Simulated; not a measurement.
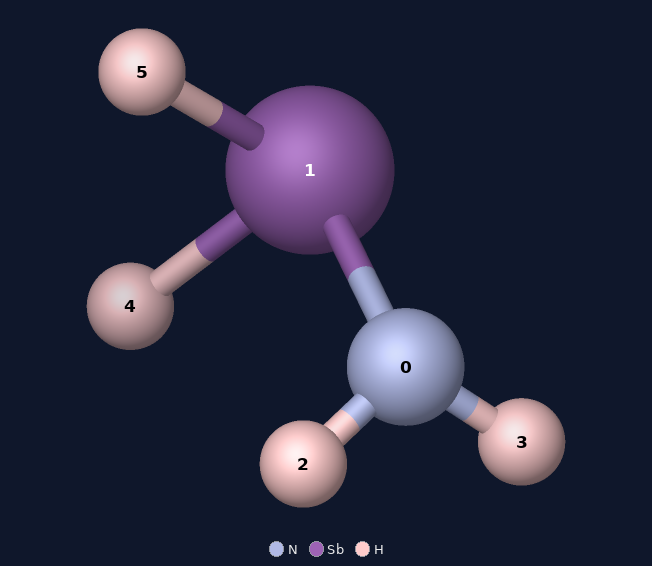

The picture shows the input geometry. Atoms are numbered from 0, in the order of the input.

The calculation was set up as follows.

```yaml
crystal:
  periodic: [false, false, false]
  atoms:
    - {symbol: N, position_ang: [-0.061587, -0.994719, 0.364027]}
    - {symbol: Sb, position_ang: [0.632717, 0.919303, 0.335397]}
    - {symbol: H, position_ang: [-0.745015, -1.194895, -0.354421]}
    - {symbol: H, position_ang: [0.695694, -1.659231, 0.270756]}
    - {symbol: H, position_ang: [0.422740, 1.273762, -1.338326]}
    - {symbol: H, position_ang: [-0.902349, 1.591880, 0.676466]}
basis:
  gaussian: {orbitals: def2-SVP}
hamiltonian: {xc: {name: PBE}, dispersion: d4}
md: {timestep: 0.5 fs, n_steps: 50, ensemble: nvt_langevin, temperature: 500, initial_velocities: maxwell_boltzmann, friction: 0.01, seed: 940}
```

Command:

```sh
dft run in.yaml --threads 2 --pin off --events-out ev --progress --plain --max-ram 4352MiB
```

Result (its end):

```
mean field -8088.28427683 eV, -297.2389647376 hartree, gradient 9.5e-6 eV, S^2 0.000000; 1 other end points of the search recorded, 0 dependent functions left out
the calculation of the forces begins
reference -8088.28430800 eV, -297.2389658828 hartree; 17, 17 occupied and 43, 43 virtual orbitals, 720 factors
md step    50: t =    25.00 fs  T =    54.5 K  F+E_penalty+E_count = -8088.37159804 eV  E_kin = 0.042284 eV  (28 SCF iters, 3 dispersion substeps)
Total energy: -8088.37162920 eV, -297.2421748781 hartree
Atom 0 at    -0.242721    -1.136985     0.310466 Å, force     0.512827     1.086021    -1.458876 eV/Å
Atom 1 at     0.619524     0.938744     0.354811 Å, force    -1.816434    -0.015863    -1.363498 eV/Å
Atom 2 at    -0.728858    -1.158842    -0.656527 Å, force     0.718330    -0.058802     1.393142 eV/Å
Atom 3 at     0.682762    -1.611175     0.116333 Å, force    -0.747500     0.019979     0.070733 eV/Å
Atom 4 at     0.615461     1.257288    -1.519539 Å, force     0.078129    -0.214156     1.332211 eV/Å
Atom 5 at    -1.045480     1.852074     0.396340 Å, force     1.254648    -0.817179     0.026288 eV/Å
Dipole moment:     0.257336     0.003622    -0.156419 e Å
```

The calculation finished and met its thresholds.

Time and hardware: the run behind this (6 atoms in its input) needed 28 s (wall time) on 2 threads of Intel Xeon Platinum 8488C. The host was shared, so the time is rough. The program was a development build.
